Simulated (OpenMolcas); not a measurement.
**Li2 (lithium dimer) at KT2/ANO-XS-VDZP (DKH2)**

What is the energy change on altering one bond length of Li2 (lithium dimer) at KT2/ANO-XS-VDZP (DKH2)? 

The calculation is run with OpenMolcas 26.06.

## Step 1: The molecule

The species is Li2 (2 atoms), meant as a singlet with charge 0. As SMILES, `[Li][Li]`. Geometry: the measured bond length.

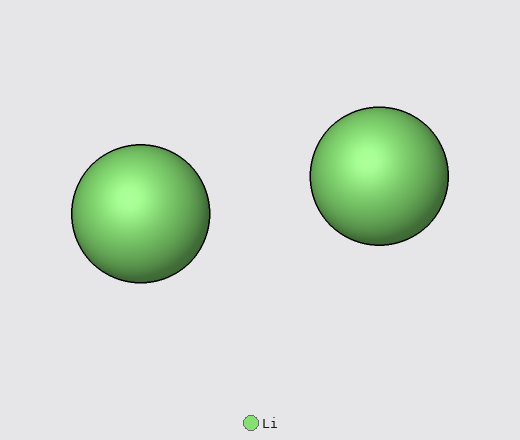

Viewed from a chosen angle; lithium green.

## Step 2: A single-point energy at KT2/ANO-XS-VDZP (DKH2)

job.input reads:

```
>>> EXPORT MOLCAS_PRINT=2

&GATEWAY
  Coord
  2
  angstrom
  Li       0.000000       0.000000       0.000000
  Li       0.000000       0.000000       2.672900
  Basis = ANO-XS-VDZP
  Group = NoSym

&SEWARD
  Relativistic = R02E00
  GridInput
  Grid=Fine
  End of Grid

&SCF
  KSDFT = KT2
  PrOrbitals = 0
```

Launch:

```console
export MOLCAS_MEM=1860
pymolcas job.input > job.log
```

What it wrote:

```text
--- Start Module: gateway ---
[...]
--- Stop Module: gateway /rc=_RC_ALL_IS_WELL_ ---
--- Start Module: seward ---
[...]
      Basis functions           12
--- Stop Module: seward /rc=_RC_ALL_IS_WELL_ ---
--- Start Module: scf ---
[...]
       Convergence after   7 Iterations
[...]
::    Total KS-DFT energy                             -15.3090894950
[...]
      Total spin, S                                     0.0000000000
[...]
      Total electronic charge=    6.000000
      Total            charge=   -0.000000
[...]
      Dipole Moment (debye):
      Origin of the operator (angstrom)=    0.0000    0.0000    1.3364
                   X=  6.4236E-14               Y=  3.2230E-14               Z= -1.7586E-12           Total=  1.7601E-12
      Quadrupole Moment (debye*angstrom):
[...]
--- Stop Module: scf /rc=_RC_ALL_IS_WELL_ ---
[...]
```

Run time: 2 s. Hardware: 1 thread of Arm Neoverse V1, shared host; peak memory 0.37 GiB.

## Step 3: The distorted shape at the same level

job.input reads:

```
&gateway
  coord
  2
  angstrom
  Li       0.000000       0.000000      -4.009300
  Li       0.000000       0.000000       2.672900
  basis = ANO-XS-VDZP
  group = NoSym

&seward
  relativistic = R02E00
  gridinput
  Grid=Fine
  End of Grid

&scf
  ksdft = KT2
  prorbitals = 0
```

Launch:

```console
export MOLCAS_MEM=1860
pymolcas job.input > job.log
```

What it wrote:

```text
--- Start Module: gateway ---
[...]
--- Stop Module: gateway /rc=_RC_ALL_IS_WELL_ ---
--- Start Module: seward ---
[...]
      Basis functions           12
--- Stop Module: seward /rc=_RC_ALL_IS_WELL_ ---
--- Start Module: scf ---
[...]
       Convergence after   5 Iterations
[...]
::    Total KS-DFT energy                             -15.2585908730
[...]
      Total spin, S                                     0.0000000000
[...]
      Total electronic charge=    6.000000
      Total            charge=   -0.000000
[...]
      Dipole Moment (debye):
      Origin of the operator (angstrom)=    0.0000    0.0000   -0.6682
                   X=  1.0027E-13               Y=  9.1699E-15               Z=  2.8220E-06           Total=  2.8220E-06
      Quadrupole Moment (debye*angstrom):
[...]
--- Stop Module: scf /rc=_RC_ALL_IS_WELL_ ---
[...]
```

Run time: 1.9 s. Hardware: 1 thread of Arm Neoverse V1, shared host; peak memory 0.37 GiB.

## Step 4: Summary of results

At KT2/ANO-XS-VDZP (DKH2):

| quantity | value |
| --- | --- |
| first shape: total energy | -15.30909 Eh |
| first shape: dipole moment | 0.00 D |
| first shape: HOMO energy | -3.18 eV |
| first shape: LUMO energy | -1.57 eV |
| first shape: HOMO–LUMO gap | 1.61 eV |
| distorted shape: total energy | -15.25859 Eh |
| distorted shape: dipole moment | 0.00 D |
| distorted shape: HOMO energy | -2.81 eV |
| distorted shape: LUMO energy | -2.67 eV |
| distorted shape: HOMO–LUMO gap | 0.15 eV |
| energy change with the Li1–Li2 bond stretched from 2.673 to 6.682 Å | 1.374 eV |

What this shows: One bond (distorted shape) is far stretched, which a spin-restricted single reference describes badly; a broken-symmetry solution may lie lower. With the Li1–Li2 bond stretched from 2.673 to 6.682 Å the energy rises by 1.37 eV (133 kJ/mol). The first shape isn't relaxed at this level, so the change isn't measured from a minimum. A restricted reference can't describe the breaking bond well at this length.
